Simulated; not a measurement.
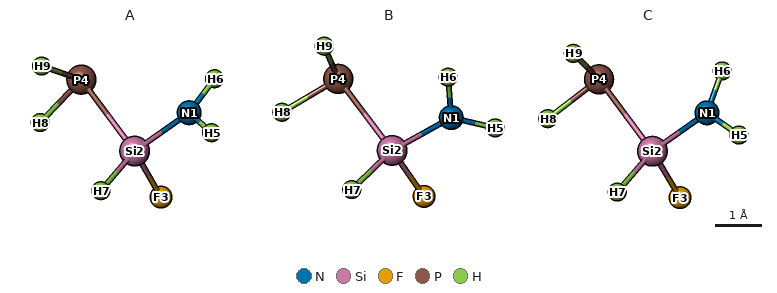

3 geometries from a converged minimum-energy path of SiPNH₅F, shuffled. A ball-and-stick model, seen at a tilt.

All numbers below come from RKS r2SCAN/def2-mTZVP. Set-up: 5 movable images; climbing image; force threshold 0.05 eV/Å; iteration limit 60; starting path through a guess of the saddle point.

Q: Which frame is the top of the path?

A: B. In order along the path, whose images run from 0 to 6: B (image 3, +18.0 kJ/mol), C (image 5, +4.8 kJ/mol), A (image 6, 0.0 kJ/mol). The motion is a rotation about the N1–Si2 bond. No bond forms or breaks between the ends. Bond angles that change up to the highest image, for instance: N1–Si2–F3 115.0° → 105.5°, N1–Si2–H7 106.9° → 113.4°.

Of two timed runs behind this, the shorter took 33 s of wall time and the longer 1.7 min, on 2 threads of AMD EPYC 9R45 (Zen 5). The hosts were shared, and the program was a development build.
